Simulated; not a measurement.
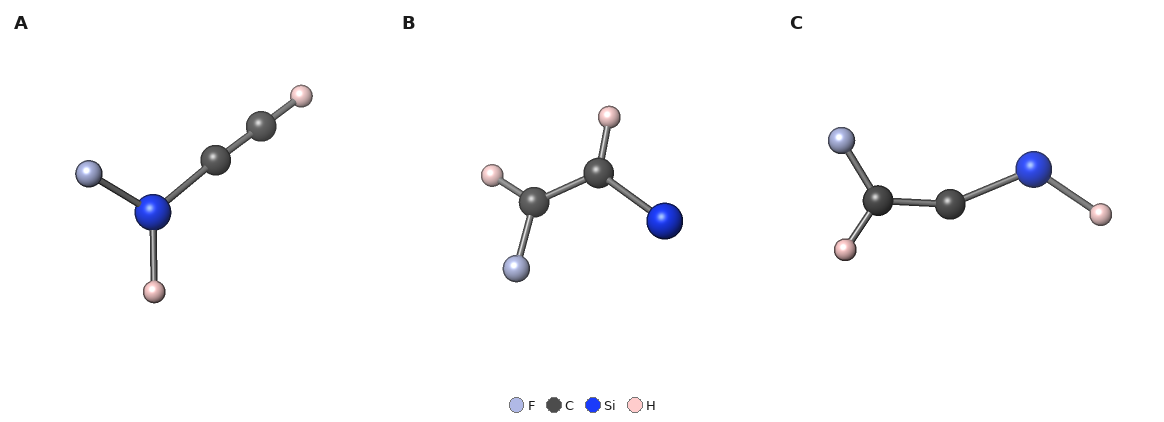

3 stationary structures of one formula. The species has charge +1 and is a spin singlet. Geometries: PBE0-D4/def2-TZVP. Electronic energies: RHF-CCSD(T) (frozen core)/def2-TZVPP, without zero-point energy. No frequency run is at hand to confirm each as a minimum.

Rank them by energy, lowest first.

Answer. A is lowest (Cs); B lies 30.3 kcal/mol above it (Cs), C lies 73.6 kcal/mol above it (Cs).

Cost: 3 timed runs behind this (CCSD(T)/def2-TZVPP; inputs of 6 atoms) took 16 to 19 s of wall time each, on 2 threads of Intel Xeon Platinum 8488C. The hosts were shared, and the program was a development build.
